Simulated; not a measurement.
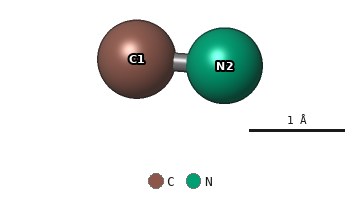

**Figure 1.** The structure (ball-and-stick view, seen at a tilt; atoms are numbered from 1 in the order of the input). Bond lengths as drawn: C–N 0.94 Å.

**Single-point calculation of CN (charge −1)**

- system: CN, charge −1, SMILES [C-]#N
- method: r2SCAN/def2-SVP, RKS

A bond length was changed on purpose from its optimised value.

Input
```yaml
crystal:
  periodic: [false, false, false]
  atoms:
    - {symbol: C, position_ang: [0.299853, -0.097031, 0.154397]}
    - {symbol: N, position_ang: [-0.499700, 0.161700, -0.257300]}
basis:
  gaussian: {orbitals: def2-SVP}
total_charge: -1
hamiltonian: {xc: {name: r2SCAN}}
```

Machine: 1 thread of Arm Neoverse V1, 24 GiB of memory available, shared host.

Run as:
```bash
dft run job.yaml --threads 1 --pin off --max-ram 2610MiB --events-out events.jsonl --progress --plain --runs-dir runs
```

Output
```
Functional definition: r2SCAN
  name "r2SCAN"
  parameter k0 = 0.174
  parameter k1 = 0.065
  parameter a1 = 4.9479
  exchange = r2scan_x(k0 = k0, k1 = k1, a1 = a1)
  correlation = r2scan_c
330 factors; their error is unknown
mean field evaluation 1: about -2515.6582 eV, gradient 2.2e1 eV
mean field evaluation 2: about -2515.8337 eV, gradient 2.0e1 eV
mean field evaluation 4: about -2516.7631 eV, gradient 1.1e0 eV
mean field evaluation 8: about -2516.7515 eV, gradient 1.5e-3 eV
mean field -2516.75152451 eV, -92.4889126101 hartree, gradient 6.1e-6 eV, S^2 0.000000; 0 other end points of the search recorded, 0 dependent functions left out
reference -2516.75152847 eV, -92.4889127559 hartree; 7, 7 occupied and 21, 21 virtual orbitals, 330 factors
Total energy: -2516.75152847 eV, -92.4889127559 hartree
```

Key numbers

- outcome: converged
- total energy: −92.488913 hartree
- basis functions: 28
- SCF solution under orbital rotations: stable
- wall time: 1.1 s
- peak memory: 0.08 GiB
